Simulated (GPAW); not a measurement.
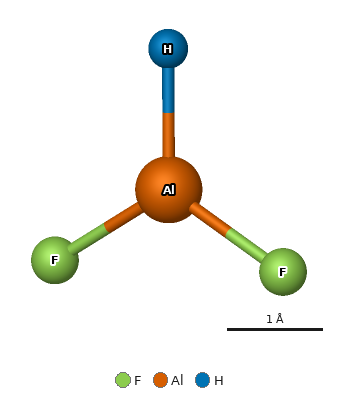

Fig. 1: The input geometry (ball-and-stick view, seen at a tilt). Sticks mark near contacts. Bond lengths as drawn: Al–F 1.64 Å and Al–H 1.49 Å.

AlHF2: atomisation calculation

AlHF2, SMILES [F][AlH][F], computed with optPBE-vdW/real-space grid, scalar-relativistic datasets (GPAW 26.7.0).

The geometry comes from this level: GFN2-xTB.

Input (run.py)
```python
from ase import Atoms
from ase.io import read
from gpaw import GPAW

molecule = read("alf2h.xyz")
molecule.center(vacuum=2.5)

gpaw_calc = GPAW(mode="fd",
                 poissonsolver={"name": "fast"},
                 xc={"name": "optPBE-vdW", "backend": "libvdwxc"},
                 symmetry="off",
                 h=0.22,
                 occupations={"name": "methfessel-paxton", "width": 0.1},
                 maxiter=60,
                 txt="-")
molecule.calc = gpaw_calc

e = molecule.get_potential_energy()
e_mol = {"optPBE-vdW": e}

e_atom = {}
for symbol in sorted(set(molecule.symbols)):
    atom = Atoms(symbol, cell=molecule.cell, pbc=molecule.pbc)
    atom.center()
    atom.calc = GPAW(mode="fd",
                     h=0.22,
                     xc={"name": "optPBE-vdW", "backend": "libvdwxc"},
                     maxiter=150,
                     poissonsolver={"name": "fast"},
                     symmetry="off",
                     hund=True,
                     txt=f'{symbol}_atom.txt')
    e = atom.get_potential_energy()
    e_atom[symbol] = {"optPBE-vdW": e}

atomisation = {xc: sum(e_atom[x][xc] for x in molecule.symbols) - e_mol[xc] for xc in e_mol}
for xc, de in atomisation.items():
    print(f'{xc:32} {de:9.3f} eV')
```

File alf2h.xyz
```
4

F      0.005020    -0.958620     1.313880
Al     0.024580     0.019980    -0.004850
F     -1.209370     0.005630    -1.088370
H      1.179770     0.933010    -0.220660
```

Hardware: 1 thread of Intel Xeon (Granite Rapids), 12 GiB of memory available, shared host.

Run as:
```bash
OMP_NUM_THREADS=1 python run.py
```

Log
```
__  _  _
 | _ |_)|_||  |
 |__||  | ||/\| - 26.7.0

units:  Angstrom and eV
cores:  1
OpenMP: False

Versions:
  Python: 3.12.14
  ASE:    3.29.0
  Numpy:  2.5.5
  Scipy:  1.18.1
  Libxc:  7.0.0

        _gpaw.cpython-312-x86_64-linux-gnu.so

Input parameters:
  mode=FD(),
  h=0.22,
  maxiter=60,
  occupations=Occupations(name='methfessel-paxton', width=0.1),
  poissonsolver=PoissonSolver(name='fast'),
  symmetry=Symmetry(point_group=False, time_reversal=False),
  xc=XC(name='optPBE-vdW', backend='libvdwxc')

Diagonalizing LCAO Hamiltonian
Converting LCAO to fd mode
     .-----------------.
    /|                 |
   / |                 |
  /  |                 |
 *   |                 |
 |   |                 |
 |   |     F   H       |
 |   |      Al         |
 |   |   F             |
 |   .-----------------.
 |  /                 /
 | /                 /
 |/                 /
 *-----------------*

Atoms  # Å, Bohr magnetons
|   | symbol |        x |        y |        z |    initial magnetic moments |
|---|--------|----------|----------|----------|-----------------------------|
| 0 |      F | 3.714390 | 2.500000 | 4.902250 | ( 0.0000,  0.0000,  0.0000) |
| 1 |     Al | 3.733950 | 3.478600 | 3.583520 | ( 0.0000,  0.0000,  0.0000) |
| 2 |      F | 2.500000 | 3.464250 | 2.500000 | ( 0.0000,  0.0000,  0.0000) |
| 3 |      H | 4.889140 | 4.391630 | 3.367710 | ( 0.0000,  0.0000,  0.0000) |

Unit cell  # Å
| periodic |        x |        y |        z |  lengths |    angles |
|----------|----------|----------|----------|----------|-----------|
|       no | 7.389140 | 0.000000 | 0.000000 | 7.389140 | 90.000000 |
|       no | 0.000000 | 6.891630 | 0.000000 | 6.891630 | 90.000000 |
|       no | 0.000000 | 0.000000 | 7.402250 | 7.402250 | 90.000000 |

Number of symmetries: 1
Symmetry operations  # r_c * U_cc + t_c -> r_c
|   | kind |            matrix            |
|---|------|------------------------------|
| 0 |  E   |  1, 0, 0,  0, 1, 0,  0, 0, 1 |

BZ-sampling:
  Number of BZ points: 1
  Number of IBZ points: 1

  Monkhorst-Pack size: [1, 1, 1]
  Monkhorst-Pack shift: [0, 0, 0]

K-points  # in reciprocal-cell coordinates
|   |                                coordinates |     weight |
|---|--------------------------------------------|------------|
| 0 | (  0.00000000,   0.00000000,   0.00000000) | 1.00000000 |

Uniform wave function grid shape: (np.int64(31), np.int64(31), np.int64(31))
Spin-components: 1 (collinear spins)
Bands:           13
Projectors:      18
Spin-degeneracy: 2
Datatype:        float64

  Storage: CPU
  Wave functions: 3_098_264 bytes (3_098_264 per core)

Parallelization:
  kpt:    1
  domain: 1
  band:   1

Density:
  Valence electrons: 18.0
  Components: 1
  Grid points: [32 32 32]
  Charge: 0.0  # |e|

Potential:
  Grid points: [32 32 32]

species:
  F:
    name:    Fluorine
    Z:       9.0
    valence: 7
    core:    2
    charge:  0.0  # [|e|]
    file:    F.PBE.gz
    compensation charges:
      type: gauss
      rc: 0.20  # [Å]
      lmax: 2
    cutoffs:
      filter: 1.14  # [Å]
      core: 0.74  # [Å]
    projectors
    | kind |    occ | energy [eV] | rcut [Å] |
    |------|--------|-------------|----------|
    |   2s |  2.000 |     -29.898 |    0.635 |
    |   2p |  5.000 |     -11.110 |    0.635 |
    |    s |        |      -2.687 |    0.635 |
    |    p |        |      16.102 |    0.635 |
    |    d |        |       0.000 |    0.635 |

    Using partial waves for F as LCAO basis

  Al:
    name:    Aluminium
    Z:       13.0
    valence: 3
    core:    10
    charge:  0.0  # [|e|]
    file:    Al.PBE.gz
    compensation charges:
      type: gauss
      rc: 0.34  # [Å]
      lmax: 2
    cutoffs:
      filter: 1.91  # [Å]
      core: 2.36  # [Å]
    projectors
    | kind |    occ | energy [eV] | rcut [Å] |
    |------|--------|-------------|----------|
    |   3s |  2.000 |      -7.753 |    1.085 |
    |   3p |  1.000 |      -2.712 |    1.085 |
    |    s |        |      19.459 |    1.085 |
    |    p |        |      24.499 |    1.085 |
    |    d |        |       0.000 |    1.085 |

    Using partial waves for Al as LCAO basis

  H:
    name:    Hydrogen
    Z:       1.0
    valence: 1
    core:    0
    charge:  0.0  # [|e|]
    file:    H.PBE.gz
    compensation charges:
      type: gauss
      rc: 0.15  # [Å]
      lmax: 2
    cutoffs:
      filter: 0.85  # [Å]
      core: 0.53  # [Å]
    projectors
    | kind |    occ | energy [eV] | rcut [Å] |
    |------|--------|-------------|----------|
    |   1s |  1.000 |      -6.494 |    0.476 |
    |    s |        |      20.717 |    0.476 |
    |    p |        |       0.000 |    0.476 |

    Using partial waves for H as LCAO basis

Reference energy: -12044.074998  # eV

eigensolver:
  PPCG
  Converge bands: occupied
  niter=2

density mixing:
  MSR1-Mixer
  Pratt-step length: 0.05
  Maximum mixing coefficient: 0.75
  Old densities: 10
  SVD Regularization: 0.005
  Good broyden scale: 1.0
  Trust region scale: 1.0
  Backstep threshold: 4.0
  History deletion threshold: 6.0
  Fourier metric: weight=20.0, sigma=0.015

occupation numbers:
  Methfessel-Paxton:
    width: 0.1000  # eV
    order: 0

FastPoissonSolver using
    Stencil: 6*3+1=19 point O(h^6) finite-difference Laplacian
    FFT axes: []
    FST axes: [np.int64(0), np.int64(1), np.int64(2)]

xc functional:
  name: vdW-optPBE with libvdwxc
  Mode: serial
  Semilocal: GGA_X_OPTPBE_VDW+LDA_C_PW with 2 nearest neighbor stencil
  Corresponding non-local functional: vdW-DF
  Local blocksize: 64 x 64 x 64
  PAW datasets: PBE
interpolation: tri-quintic # 5. degree polynomial

Initialization done in: 0.941 s

convergence criteria:
- Maximum [total energy] change in last 3 cyles: 0.0005 eV / valence electron
- Maximum integral of absolute [dens]ity change: 0.0001 electrons / valence electron
- Maximum integral of absolute [eigenst]ate change: 4e-08 eV^2 / valence electron
maximum number of iterations: 60

SCF iterations
|iter     |     time |      energy | eigst |  dens |
|---------|----------|-------------|-------|-------|
|iter:   1| 00:00:01 |  -38.421280 | +0.83 |       |
|iter:   2| 00:00:02 |  -37.853189 | -0.23 | -0.75 |
|iter:   3| 00:00:03 |  -35.777042 | +0.32 | -0.79 |
|iter:   4| 00:00:03 |  -35.733379 | -0.74 | -1.29 |
|iter:   5| 00:00:04 |  -35.735037 | -1.50 | -1.67 |
|iter:   6| 00:00:04 |  -35.736679c| -2.24 | -2.13 |
|iter:   7| 00:00:05 |  -35.736870c| -3.11 | -2.78 |
|iter:   8| 00:00:06 |  -35.736886c| -3.98 | -3.35 |
|iter:   9| 00:00:06 |  -35.736890c| -4.85 | -3.83 |
|iter:  10| 00:00:07 |  -35.736891c| -5.65 | -4.32c|
|iter:  11| 00:00:07 |  -35.736890c| -6.30 | -4.60c|
|iter:  12| 00:00:08 |  -35.736890c| -7.09 | -5.18c|
|iter:  13| 00:00:08 |  -35.736890c| -7.47c| -5.74c|

Converged in 13 steps
SCF loop duration: 7.198 s (0.554 s/step)
Energy contributions relative to reference atoms: (reference = -12044.074998)

Energy contributions:
  Kinetic:          35.311510
  Coulomb:         -35.489428
  Zero:              1.313087
  External:          0.000000
  Xc:              -36.872059
  Entropy:          -0.000000
  Spinorbit:         0.000000
  ----------------------------
  Free energy:     -35.736890
  Extrapolated:    -35.736890

dipole moment: (0.207553, 0.166656, -0.040888)  # |e|*Ang

Fermi level: -6.282
Eigenvalues  # (at kpt = [0.000, 0.000, 0.000])
| band index |      eig [eV] | occ [0-2] |
|------------|---------------|-----------|
|          0 |       -28.871 |     2.000 |
|          1 |       -28.675 |     2.000 |
|          2 |       -11.872 |     2.000 |
|          3 |       -10.837 |     2.000 |
|          4 |       -10.356 |     2.000 |
|          5 |       -10.227 |     2.000 |
|          6 |        -9.904 |     2.000 |
|          7 |        -9.697 |     2.000 |
|          8 |        -8.760 |     2.000 |
|          9 |        -1.502 |     0.000 |
|         10 |        -1.314 |     0.000 |
|         11 |         0.649 |     0.000 |
|         12 |         2.648 |     0.000 |

Gap: 7.258 eV
Transition (v -> c):
  (s=0, k=0, n=8, [0.00, 0.00, 0.00]) -> (s=0, k=0, n=9, [0.00, 0.00, 0.00])
No difference between direct/indirect transitions
vacuum-level: 0.000  # V
optPBE-vdW                          15.269 eV
```

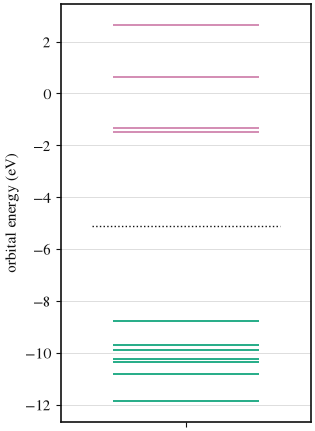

Fig. 2: Orbital energies near the frontier; the dotted line parts filled from empty levels, and levels within 0.02 eV of each other stand side by side. Highest filled −8.76 eV, lowest empty −1.50 eV, 7.26 eV apart.

Results in brief

| quantity | value |
| --- | --- |
| outcome | converged |
| energy relative to the program's reference atoms | −35.7369 eV |
| atomisation energy | 15.269 eV |
| HOMO | −8.76 eV |
| LUMO | −1.50 eV |
| dipole moment | 1.29 D |
| wall time | 24 s |
| peak memory | 0.45 GiB |

Notes

Settings chosen away from the usual ones: vacuum set to 2.5 (from 4.5); nosym set to true; smear set to methfessel-paxton; width set to 0.1. On so coarse a grid the energy depends on the position of the molecule, which gives spurious forces.
